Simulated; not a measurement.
## Run report: LiF₃, single-point calculation

LiF₃ (I4/mmm, 4 atoms in the cell), computed with DFT PBE, scalar-relativistic, plane waves, PAW, no spin polarisation.

The structure was built on a prototype by a generator; it need not be a known phase. It belongs to a series of runs on one base structure; here: TiAl3 (D0_22) type (I4/mmm, No. 139). Figures and captions count atoms from 1; the log counts them from 0 in places.

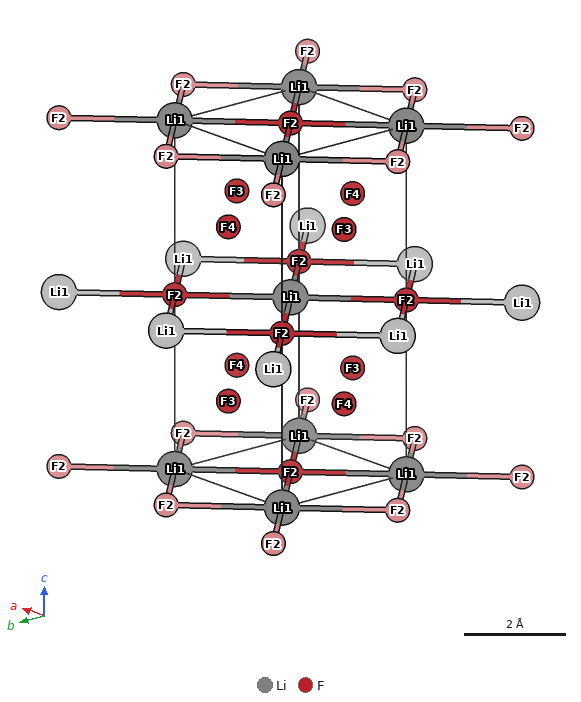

*The input geometry (ball-and-stick view of the cell 2 times as large as that of the calculation, set on its symmetry axes, seen at an oblique angle; neighbours outside the cell are drawn fainter; atoms are numbered from 1 in the order of the input).*

### The input
```yaml
crystal:
  lattice:
    - [-1.6405985721, 1.6405985721, 3.6647136936]
    - [1.6405985721, -1.6405985721, 3.6647136936]
    - [1.6405985721, 1.6405985721, -3.6647136936]
  atoms:
    - { symbol: Li, position: [0.0, 0.0, 0.0] }
    - { symbol: F, position: [0.5, 0.5, 0.0] }
    - { symbol: F, position: [0.25, 0.75, 0.5] }
    - { symbol: F, position: [0.75, 0.25, 0.5] }
basis:
  ecutwfc: 420
kpoints:
  mp_grid: { grid: [8, 8, 8] }
hamiltonian:
  xc: pbe
scf:
  occupations: { method: gaussian, width: 0.1 }
  lower_state_search: "off"
output:
  forces: true
  stress: true
  eigenvalues: true
```

Hardware: 1 thread of Arm Neoverse V1, 24 GiB of memory available, shared host.

Command:
```bash
dft run input.yaml --threads 1 --pin off --max-ram 2560MiB --backend cpu --events-out ev --progress --plain --runs-dir out
```

### Log
```
Engine: dft, aarch64-unknown-linux-gnu
Pseudopotentials: kind: paw
Pseudopotential: Li, paw, valence charge 3, recommended cutoff 420 eV (normal), Li.paw
Pseudopotential: F, paw, valence charge 7, recommended cutoff 420 eV (normal), F.paw
Functional definition: PBE
  parameter kappa = 0.804
  parameter beta = 0.06672455060314922
  exchange = pbe_x(kappa = kappa, mu = beta*pi^2/3)
  correlation = pbe_c(beta = beta)
Crystal: 4 atoms, lattice volume = 39.455 Å³
Basis set: ecut = 420 eV, 809 PW (Γ), exchange–correlation on 60×60×60 points (8 copies of the dense FFT grid, shifted against one another)
Bands: 16, of which v1, the nominal top of the filled ones, is band 12 counted from 1 (11 counted from 0)
Symmetry: 16 space group operations
Space group: I4/mmm (ITA 139), of the structure as read, at distance tolerance 3.4e-5 Å
k-points: 59 of 512
Non-local potential: Li, projectors of the file, l = 0: 3, l = 1: 2, l = 2: 1
Non-local potential: F, projectors of the file, l = 0: 2, l = 1: 2, l = 2: 1
PAW form: soft (Blöchl's): semilocal exchange-correlation on the pseudo side does not see the compensation charge
PAW one-centre angular grid: Li, 110 points (default); XC on 64 Gauss nodes
PAW one-centre angular grid: F, 110 points (default); XC on 64 Gauss nodes
Initial density: superposition of atomic densities (neutral atoms: chi_scale 0, normalization atom), corrected by the library's trained network
Initial wavefunctions: pseudopotential atomic-orbital guess
Functional: x = pbe(κ = 0.804, μ = 0.2195149727645171), c = pbe(β = 0.06672455060314922)
SCF iter   1: F=—  HF=-2625.173558 eV  |F-HF|=—  |Δ(HF+E_count)|=         —  Δρ=1.16e-2  dr2=1.55e-2  ethr=1.77e-3  ⟨swp⟩=5.1  Hψ=4045  notcnv=0
preconditioner: auto → Kerker (q_TF=auto, 2.511 Å⁻¹)  [metal: Δε(μ)=0.004 eV  Ē_g=16.784 eV  σ=0.100 eV  W_gap=0.02  n_scr=10 (ndim 8)  ℏωp=27.7 eV  f_vac=0.007  D(μ)=9.66/eV (n_scr^D=202)]
SCF iter   2: F=—  HF=-2625.169525 eV  |F-HF|=—  |Δ(HF+E_count)|=   4.03e-3  Δρ=3.82e-3  dr2=3.01e-3  ethr=6.44e-5  ⟨swp⟩=1.0  Hψ=1416  notcnv=0
SCF iter   3: F=—  HF=-2625.169329 eV  |F-HF|=—  |Δ(HF+E_count)|=   1.95e-4  Δρ=1.70e-3  dr2=1.29e-3  ethr=1.25e-5  ⟨swp⟩=1.0  Hψ=944  notcnv=0
SCF iter   4: F=—  HF=-2625.169282 eV  |F-HF|=—  |Δ(HF+E_count)|=   4.71e-5  Δρ=8.32e-4  dr2=3.21e-4  ethr=5.37e-6  ⟨swp⟩=1.0  Hψ=944  notcnv=0
SCF iter   5: F=—  HF=-2625.169254 eV  |F-HF|=—  |Δ(HF+E_count)|=   2.81e-5  Δρ=1.19e-4  dr2=2.64e-6  ethr=1.34e-6  ⟨swp⟩=1.0  Hψ=944  notcnv=0
SCF iter   6: F=—  HF=-2625.169252 eV  |F-HF|=—  |Δ(HF+E_count)|=   2.49e-6  Δρ=7.59e-5  dr2=1.13e-6  ethr=1.10e-8  ⟨swp⟩=2.8  Hψ=1627  notcnv=0
SCF iter   7: F=-2625.169252 eV  HF=-2625.169252 eV  |F-HF|=6.38e-9  |Δ(HF+E_count)|=   1.19e-8  Δρ=1.15e-5  dr2=6.15e-8  ethr=4.17e-10  ⟨swp⟩=2.8  Hψ=2963  notcnv=0
SCF 1 converged in 7 iterations: F = -2625.169252 eV  dr2 = 6.15e-8
  greatest PAW one-centre occupation: 1.000 electrons in one spin orbital (limit 2), on the Li atom at site 0 (counted from 0), in its partial waves of l = 0
SCF converged after 7 iterations
Free energy (F): -2625.169252 eV
Harris-Foulkes:  -2625.169252 eV  (|F-HF|=6.38e-9)
Internal energy: -2625.121258 eV  (E = F + TS)
E sigma→0 (E₀):  -2625.145255 eV
Entropy (-TS):   -0.047994 eV (-11.998 meV/atom)
Fermi energy:    0.003420 eV
--- Per-component energies (eV) ---
  E_band       = -231.724999
  E_kinetic    = 629.010680
  E_local      = -1721.108402  (includes V_loc(G=0)·N_el)
  E_nonlocal   = 188.278357
  E_hartree    = 596.736481
  E_xc         = -246.021690
  E_vxc        = -315.112686  (∫ρ·V_xc dr)
  E_paw        = -618.858755  (= ΣΔE_a)
  E_vpaw       = -206.273446  (= ΣTr[D̂ρ^β])
  E_aug_tail   = 0.006025  (compensation charges beyond the density's cutoff)
  E_ewald      = -1453.163954
  E_smearing   = -0.047994  (= −TS)
  E_closure    = -0.000000  (closes the sum)
  Σ components = -2625.169252   (vs F -2625.169252, Δ=0.00e0)
--- Forces (eV/Å), atoms counted from 1 ---
  atom   1  Li     0.00000000     0.00000000    -0.00000000
  atom   2  F     -0.00000000     0.00000000    -0.00000000
  atom   3  F      0.00000000     0.00000000     0.00000000
  atom   4  F      0.00000000     0.00000000     0.00000000
  max |Σ_I F_I| component: 5.20e-18 eV/Å
--- Stress (GPa, compression-positive) ---
       -2.452037       0.000000      -0.000000
        0.000000      -2.452037       0.000000
        0.000000       0.000000       5.883783
  P = ⅓ Tr σ = 0.3266 GPa (3.266 kbar)
--- Band table (eV; the first three rows and the last of 59) ---
  k-point 0: bands = ["-42.2488", "-21.4613", "-19.5408", "-19.5132", "-3.4020", "-2.6536", "-2.6536", "-1.1624", "-1.1624", "-1.0942", "0.0480", "0.0480", "0.1265", "9.4174", "14.3254", "16.6579"]
  k-point 1: bands = ["-42.2479", "-21.3317", "-19.6570", "-19.5255", "-3.3250", "-2.7724", "-2.2502", "-1.8290", "-1.2451", "-0.5831", "-0.5183", "0.1090", "0.1269", "9.8833", "14.4317", "15.8506"]
  k-point 2: bands = ["-42.2457", "-20.9863", "-19.9248", "-19.5731", "-3.5478", "-2.5362", "-2.5246", "-1.9702", "-1.2630", "-1.2406", "-0.2246", "0.0322", "0.2254", "11.0746", "14.6201", "14.7868"]
  k-point 58: bands = ["-42.2483", "-21.1547", "-19.9155", "-19.5538", "-3.0464", "-3.0464", "-2.4552", "-1.1196", "-0.9002", "-0.5971", "-0.5971", "-0.0306", "-0.0306", "11.7242", "12.3094", "17.4159"]
```

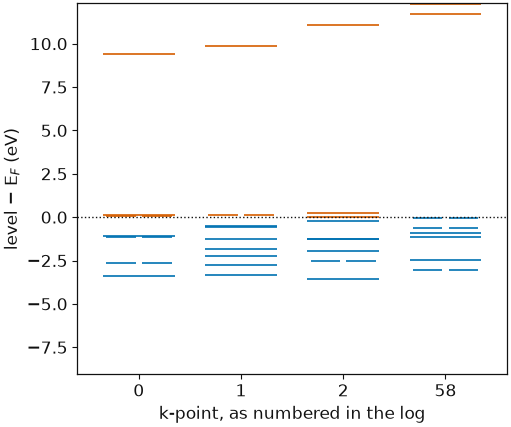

*Kohn–Sham levels near the Fermi level (dotted) at the few k-points that the log prints; levels within 0.02 eV of each other stand side by side.*

The system is metallic on the full mesh.

### Results in brief

| quantity | value |
| --- | --- |
| outcome | converged |
| space group (tolerance 0.01 Å) | I4/mmm (139) |
| electrons treated | 24 |
| free energy | −2625.1693 eV |
| Fermi energy | 0.003 eV |
| gap on the k-point mesh | none (metallic) |
| pressure | 0.33 GPa |
| largest force (length of the vector) | under 0.001 eV/Å |
| wall time | 2.6 s |
| peak memory | 0.31 GiB |
